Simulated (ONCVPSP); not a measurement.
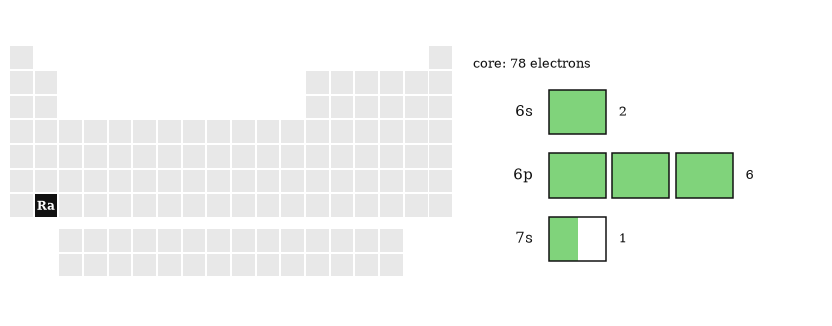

*Left, the place of radium in the periodic table; right, the valence shells of the reference configuration: a box for each of the 2l + 1 orbitals, shaded by the share of the shell that is filled, with the electron count at the right.*

# Pseudopotential generation for Ra

System: radium (Ra, Z = 88), core [Xe] 4f14 5d10, reference valence 6s2 6p6 7s1 (an ion of charge +1), valence charge 10.
Method: ONCV potential, PBE, scalar-relativistic, made with ONCVPSP 4.0.1.

## The input
```
# ATOM AND REFERENCE CONFIGURATION
# atsym  z   nc   nv     iexc    psfile
  Ra 88.00   13    3        4      upf
#
#   n    l    f
    1    0    2.00
    2    0    2.00
    2    1    6.00
    3    0    2.00
    3    1    6.00
    3    2   10.00
    4    0    2.00
    4    1    6.00
    4    2   10.00
    4    3   14.00
    5    0    2.00
    5    1    6.00
    5    2   10.00
    6    0    2.00
    6    1    6.00
    7    0    1.00
#
# PSEUDOPOTENTIAL AND OPTIMIZATION
# lmax
    2
#
#   l,   rc,      ep,       ncon, nbas, qcut
    0    2.40    0.00    4    8    4.80
    1    2.45    0.00    3    7    3.30
    2    3.46    0.05    4    7    4.00
#
# LOCAL POTENTIAL
# lloc, lpopt,  rc(5),   dvloc0
    2    5    3.46    0.00
#
# VANDERBILT-KLEINMAN-BYLANDER PROJECTORs
# l, nproj, debl
    0    2    0.70
    1    2    1.10
    2    0    3.80
#
# MODEL CORE CHARGE
# icmod, fcfact, rcfact
    0    0.00    0.00
#
# LOG DERIVATIVE ANALYSIS
# epsh1, epsh2, depsh
   -3.00    5.00    0.02
#
# OUTPUT GRID
# rlmax, drl
    6.00    0.01
#
# TEST CONFIGURATIONS
# ncnf
    4
# nvcnf
#   n    l    f
    3
    6    0    2.00
    6    1    6.00
    7    0    2.00
#
    3
    6    0    2.00
    6    1    6.00
    7    0    0.00
#
    3
    6    0    2.00
    6    1    6.00
    7    0    1.50
#
    4
    6    0    2.00
    6    1    6.00
    7    0    0.00
    6    2    1.00
#
```

Hardware: 1 CPU thread, shared host.

Command:
```bash
oncvpsp.x < Ra.dat > Ra.out
```

## Output (extracts)
```
ONCVPSP  (Optimized Norm-Conservinng Vanderbilt PSeudopotential)
scalar-relativistic version 4.0.1

ONCVPSP  (Optimized Norm-Conservinng Vanderbilt PSeudopotential)
scalar-relativistic version 4.0.1 03/01/2019

While it is not required under the terms of the GNU GPL, it is
suggested that you cite D. R. Hamann, Phys. Rev. B 88, 085117 (2013)
in any publication utilizing these pseudopotentials.

test_data: rc < rc(lloc) for l = 0.  Not allowed.
test_data: rc < rc(lloc) for l = 1.  Not allowed.
ERROR: test_data found   2 ERROR; stopping
```

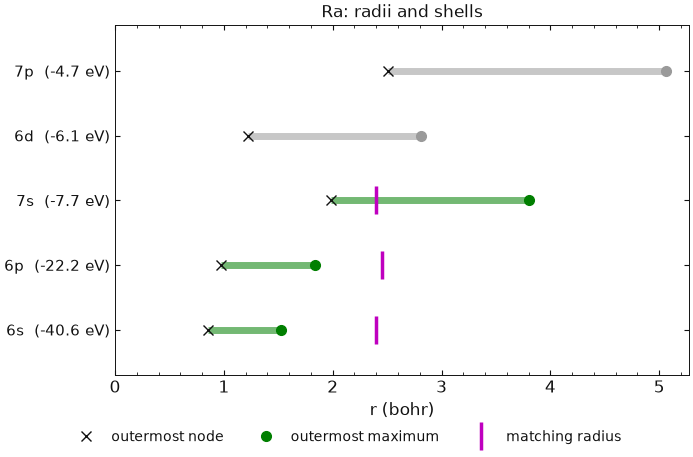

*Outer shells of the all-electron reference atom: each bar runs from the outermost node (or the nucleus) to the outermost maximum of u(r); the tick is the radius chosen for the pseudo-wave. Shells without a tick have no pseudo-wave of their own. Levels, nodes and maxima are from ld1.x, scalar-relativistic.*

- Radii against the shells: 6s: 2.40 bohr, outside the maximum; 6p: 2.45 bohr, outside the maximum; 7s: 2.40 bohr, between node and maximum.

## Outcome

```
quantity                   value
 outcome  refused by the program
```

## What went wrong

The generator stopped with the message “test_data: rc < rc(lloc) for l = 0. Not allowed.”. In words: the input breaks a rule of the program: no channel may have a smaller radius than the local channel.

The ONCVPSP run behind this lasted 0.01 s of wall time on one thread (processor not recorded).
